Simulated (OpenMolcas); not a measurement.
**Single-point calculation of C8H18S (part 1 of 2)**

System: C8H18S (tert-butyl sulfide).
Method: HF/ANO-RCC-VDZ, RHF, DKH2 (OpenMolcas 26.06).

The geometry comes from this level: GFN2-xTB.

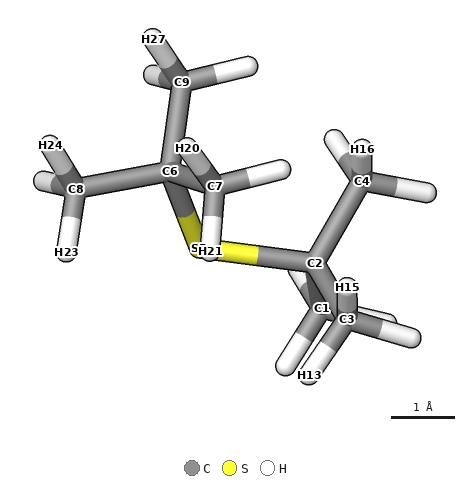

*The input geometry (stick view, seen at a tilt; atoms are numbered from 1 in the order of the input).*

## Input
```
* C8H18S Hartree-Fock

&GATEWAY
  Coord
  27
  bohr
  C     -0.96971296    -1.55320370    -5.19854208
  C     -1.46729675    -0.80523120    -2.45263774
  C     -3.54847103     1.18206149    -2.35354050
  C     -2.15258703    -3.13768236    -0.92082575
  S      1.61783233     0.59615190    -1.48090277
  C      1.95509175     0.98424495     2.00532067
  C     -0.34725607     2.21273701     3.20845260
  C      4.22684491     2.75816866     2.21489130
  C      2.58125250    -1.53931421     3.24184406
  H     -2.67604117    -2.33779909    -6.03829858
  H     -0.38828203     0.08745653    -6.29176754
  H      0.52691234    -2.95776154    -5.30105972
  H     -2.94188784     2.89124318    -3.32058895
  H     -5.23514608     0.46481593    -3.29139268
  H     -4.04758549     1.66524556    -0.42233489
  H     -2.66791534    -2.65272194     1.00803661
  H     -3.76973906    -4.07043228    -1.78994859
  H     -0.58322617    -4.46440238    -0.88446742
  H     -1.95977827     0.93951514     3.23129939
  H      0.08898720     2.71230501     5.15815864
  H     -0.85993877     3.92868392     2.20007585
  H      5.86217610     1.93789524     1.27836193
  H      3.81352401     4.56334844     1.32449014
  H      4.68984671     3.08286141     4.19296212
  H      0.96695396    -2.80662124     3.24475424
  H      4.12859805    -2.45224090     2.24342616
  H      3.15682529    -1.22932354     5.19423351
  Basis
  ANO-RCC-VDZ
  Group
  NoSym
  RICD

&SEWARD

&SCF
  PrOrbitals
  0
```

Run on 1 thread of Arm Neoverse V1, 24 GiB of memory available, shared host.

Launched with:
```bash
export MOLCAS_MEM=1860
pymolcas step1.inp > step1.log
```

## What the program printed
```
--- Start Module: gateway ---

                                              &GATEWAY

                       available to each process: 1.9 GB of memory, 1 thread

++    Symmetry information:
      ---------------------

                    Character Table for C1

                             E
                    a        1  x, y, xy, Rz, z, xz, Ry, yz, Rx, I
--

++    Basis set information:
      ----------------------

      Basis set label: C.ANO-RCC...3S2P.

      Electronic valence basis set:
      ------------------
      Associated Effective Charge   6.000000 au
      Associated Actual Charge      6.000000 au
      Nuclear Model: Point charge

      Shell  nPrim  nBasis  Cartesian Spherical Contaminant
         s      14       3        X
         p       9       2        X

      Basis set label: S.ANO-RCC...4S3P.

      Electronic valence basis set:
      ------------------
      Associated Effective Charge  16.000000 au
      Associated Actual Charge     16.000000 au
      Nuclear Model: Point charge

      Shell  nPrim  nBasis  Cartesian Spherical Contaminant
         s      17       4        X
         p      12       3        X

      Basis set label: C.ANO-RCC...3S2P.

      Electronic valence basis set:
      ------------------
      Associated Effective Charge   6.000000 au
      Associated Actual Charge      6.000000 au
      Nuclear Model: Point charge

      Shell  nPrim  nBasis  Cartesian Spherical Contaminant
         s      14       3        X
         p       9       2        X

      Basis set label: H.ANO-RCC...2S.

      Electronic valence basis set:
      ------------------
      Associated Effective Charge   1.000000 au
      Associated Actual Charge      1.000000 au
      Nuclear Model: Point charge

      Shell  nPrim  nBasis  Cartesian Spherical Contaminant
         s       8       2        X
--

++    Molecular structure info:
      -------------------------

                    ************************************************
                    **** Cartesian Coordinates / bohr, angstrom ****
                    ************************************************

     Center  Label                x              y              z                     x              y              z
        1      C1              -0.969713      -1.553204      -5.198542             -0.513150      -0.821920      -2.750950
        2      C2              -1.467297      -0.805231      -2.452638             -0.776460      -0.426110      -1.297880
        3      C3              -3.548471       1.182061      -2.353540             -1.877770       0.625520      -1.245440
        4      C4              -2.152587      -3.137682      -0.920826             -1.139100      -1.660390      -0.487280
        5      S5               1.617832       0.596152      -1.480903              0.856120       0.315470      -0.783660
        6      C6               1.955092       0.984245       2.005321              1.034590       0.520840       1.061170
        7      C7              -0.347256       2.212737       3.208453             -0.183760       1.170930       1.697840
        8      C8               4.226845       2.758169       2.214891              2.236750       1.459560       1.172070
        9      C9               2.581253      -1.539314       3.241844              1.365940      -0.814570       1.715510
       10      H10             -2.676041      -2.337799      -6.038299             -1.416100      -1.237110      -3.195330
       11      H11             -0.388282       0.087457      -6.291768             -0.205470       0.046280      -3.329460
       12      H12              0.526912      -2.957762      -5.301060              0.278830      -1.565180      -2.805200
       13      H13             -2.941888       2.891243      -3.320589             -1.556780       1.529980      -1.757180
       14      H14             -5.235146       0.464816      -3.291393             -2.770320       0.245970      -1.741730
       15      H15             -4.047585       1.665246      -0.422335             -2.141890       0.881210      -0.223490
       16      H16             -2.667915      -2.652722       1.008037             -1.411800      -1.403760       0.533430
       17      H17             -3.769739      -4.070432      -1.789949             -1.994860      -2.153980      -0.947200
       18      H18             -0.583226      -4.464402      -0.884467             -0.308630      -2.362460      -0.468040
       19      H19             -1.959778       0.939515       3.231299             -1.037070       0.497170       1.709930
       20      H20              0.088987       2.712305       5.158159              0.047090       1.435290       2.729580
       21      H21             -0.859939       3.928684       2.200076             -0.455060       2.078970       1.164230
       22      H22              5.862176       1.937895       1.278362              3.102130       1.025490       0.676480
       23      H23              3.813524       4.563348       1.324490              2.018030       2.414820       0.700890
       24      H24              4.689847       3.082861       4.192962              2.481760       1.631380       2.218820
       25      H25              0.966954      -2.806621       3.244754              0.511690      -1.485200       1.717050
       26      H26              4.128598      -2.452241       2.243426              2.184760      -1.297670       1.187170
       27      H27              3.156825      -1.229324       5.194234              1.670520      -0.650530       2.748670

                    *************************************************
                    **** InterNuclear Distances / bohr, angstrom ****
                    *************************************************

     Atom centers         bohr        angstrom
   25 H25       9 C9      2.052324        1.086043
   15 H15       3 C3      2.052349        1.086056
   16 H16       4 C4      2.054570        1.087232
   19 H19       7 C7      2.054713        1.087307
   23 H23       8 C8      2.054829        1.087369
   12 H12       1 C1      2.055038        1.087479
   21 H21       7 C7      2.055272        1.087603
   22 H22       8 C8      2.055297        1.087616
   13 H13       3 C3      2.055335        1.087636
   18 H18       4 C4
   26 H26       9 C9      2.055371        1.087656
   11 H11       1 C1      2.055473        1.087710
   10 H10       1 C1      2.057264        1.088657
   24 H24       8 C8      2.057319        1.088686
   14 H14       3 C3      2.058854        1.089499
   27 H27       9 C9      2.058932        1.089540
   17 H17       4 C4      2.059266        1.089717
   20 H20       7 C7      2.059425        1.089801
    4 C4        2 C2      2.873395        1.520535
    7 C7        6 C6      2.873591        1.520639
    9 C9        6 C6      2.879135        1.523573
    3 C3        2 C2      2.879312        1.523666
    2 C2        1 C1      2.889125        1.528859
    8 C8        6 C6      2.889911        1.529275
   17 H17      16 H16     3.324551        1.759277
   20 H20      19 H19     3.324607        1.759306
   15 H15      14 H14     3.329088        1.761677
   27 H27      25 H25     3.329245        1.761761
   23 H23      22 H22     3.330482        1.762415
   12 H12      11 H11     3.330531        1.762441
   26 H26      25 H25     3.335302        1.764966
   15 H15      13 H13     3.335493        1.765067
   18 H18      17 H17     3.336012        1.765341
   21 H21      20 H20     3.336209        1.765446
   27 H27      26 H26     3.338732        1.766781
   14 H14      13 H13     3.338777        1.766805
   11 H11      10 H10     3.343644        1.769380
   24 H24      22 H22     3.343680        1.769399
   12 H12      10 H10     3.344665        1.769921
   24 H24      23 H23     3.344834        1.770010
   21 H21      19 H19     3.347865        1.771614
   18 H18      16 H16     3.348087        1.771731
    6 C6        5 S5      3.523934        1.864786
    5 S5        2 C2      3.525077        1.865390
   17 H17       2 C2      4.049930        2.143131
   20 H20       6 C6      4.050793        2.143587
   14 H14       2 C2      4.063645        2.150389
   27 H27       6 C6
   26 H26       6 C6      4.073114        2.155399
   13 H13       2 C2      4.073289        2.155492
   18 H18       2 C2      4.078023        2.157997
   21 H21       6 C6      4.078241        2.158112
   10 H10       2 C2      4.082498        2.160365
   24 H24       6 C6      4.082750        2.160498
   11 H11       2 C2      4.086573        2.162521
   22 H22       6 C6      4.086958        2.162725
   12 H12       2 C2      4.089470        2.164054
   23 H23       6 C6      4.089900        2.164282
   16 H16       2 C2      4.102557        2.170980
   19 H19       6 C6      4.102588        2.170996
   15 H15       2 C2      4.108926        2.174350
   25 H25       6 C6
   19 H19      15 H15     4.270207        2.259696
   25 H25      16 H16     4.270698        2.259956
   19 H19      16 H16     4.283518        2.266740
   27 H27      24 H24     4.684831        2.479106
   14 H14      10 H10     4.684993        2.479192
   21 H21      15 H15     4.707577        2.491143
   25 H25      18 H18     4.711875        2.493417
    8 C8        7 C7      4.712437        2.493714
    4 C4        1 C1      4.712602        2.493802
    3 C3        1 C1      4.714414        2.494761
    9 C9        8 C8      4.714972        2.495056
   24 H24      20 H20     4.715594        2.495385
   17 H17      10 H10     4.716638        2.495937
   16 H16      15 H15     4.753346        2.515362
   25 H25      19 H19     4.753891        2.515651
    9 C9        7 C7      4.759744        2.518748
    4 C4        3 C3      4.760394        2.519092
   18 H18      12 H12     4.796734        2.538323
   23 H23      21 H21     4.796947        2.538435
   13 H13      11 H11     4.817669        2.549401
   26 H26      22 H22
   27 H27      20 H20     4.994934        2.643205
   17 H17      14 H14     4.997022        2.644310
    5 S5        1 C1      5.013578        2.653071
    8 C8        5 S5      5.013996        2.653292
   20 H20       8 C8      5.078070        2.687199
   17 H17       1 C1      5.078887        2.687631
   14 H14       1 C1      5.089552        2.693275
   27 H27       8 C8      5.091318        2.694209
   23 H23       7 C7      5.136806        2.718281
   12 H12       4 C4      5.137951        2.718886
   11 H11       3 C3      5.166680        2.734090
   22 H22       9 C9      5.168240        2.734915
   24 H24       9 C9      5.168685        2.735150
   10 H10       3 C3      5.169912        2.735800
   19 H19       9 C9      5.173555        2.737727
   16 H16       3 C3      5.175050        2.738519
   15 H15       4 C4      5.187256        2.744978
   25 H25       7 C7      5.188682        2.745732
   24 H24       7 C7      5.205649        2.754711
   10 H10       4 C4      5.205991        2.754892
   26 H26       8 C8      5.211414        2.757761
   13 H13       1 C1      5.212417        2.758292
   15 H15       7 C7      5.212946        2.758572
   25 H25       4 C4      5.214709        2.759505
   18 H18       1 C1      5.218782        2.761661
   21 H21       8 C8      5.219741        2.762168
   11 H11       5 S5      5.237145        2.771378
   22 H22       5 S5      5.237201        2.771407
    9 C9        5 S5      5.271881        2.789759
    5 S5        3 C3      5.272142        2.789897
   17 H17       3 C3      5.287276        2.797906
   20 H20       9 C9      5.287713        2.798137
   27 H27       7 C7      5.298084        2.803625
   14 H14       4 C4      5.300920        2.805126
   12 H12       5 S5      5.330479        2.820768
   23 H23       5 S5      5.331973        2.821559
    7 C7        5 S5      5.335258        2.823297
    5 S5        4 C4      5.335847        2.823609
   13 H13       5 S5      5.426135        2.871387
   26 H26       5 S5      5.428376        2.872573
   21 H21       5 S5      5.549299        2.936563
   18 H18       5 S5      5.550640        2.937272
   23 H23      20 H20     5.656461        2.993270
   17 H17      12 H12     5.659254        2.994748
--

            Nuclear Potential Energy            602.82362853 au

--- Stop Module: gateway /rc=_RC_ALL_IS_WELL_ ---

--- Start Module: seward ---

                                              &SEWARD

                       available to each process: 1.9 GB of memory, 1 thread
```

Timing: the OpenMolcas run behind this (27 atoms in its input) took 9 s on one thread of Arm Neoverse V1. The machine was shared with other jobs, which can slow a run.
